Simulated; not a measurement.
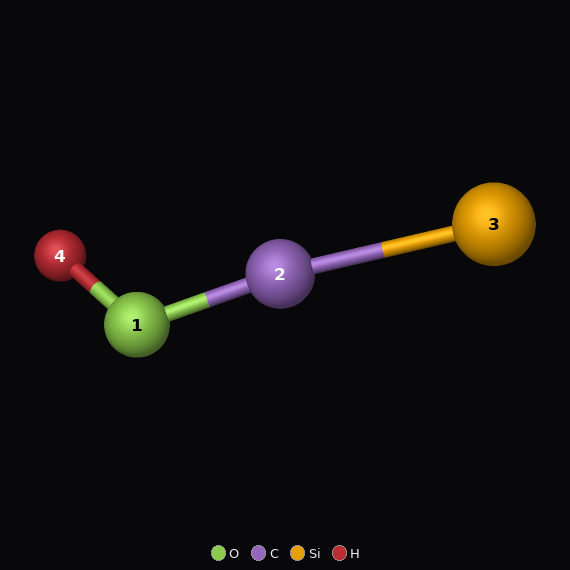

The atoms are numbered. The species has charge +1 and is a spin singlet. Computed geometry: PBE0-D4/def2-TZVP optimisation. No frequency run is at hand to confirm it as a minimum.

Q: Describe the coordination of atom 1.

A: O1 has 2 neighbours (C2 at 1.23, H4 at 0.99 Å); the arrangement is bent.

Q: What is the geometry at C2?

A: C2 has 2 neighbours (O1 at 1.23, Si3 at 1.79 Å); the arrangement is linear.

Run time: the PBE0-D4/def2-TZVP run behind this (4 atoms in its input) took 9 s of wall time on 2 threads of Arm Neoverse V2. The host was shared, and the program was a development build.
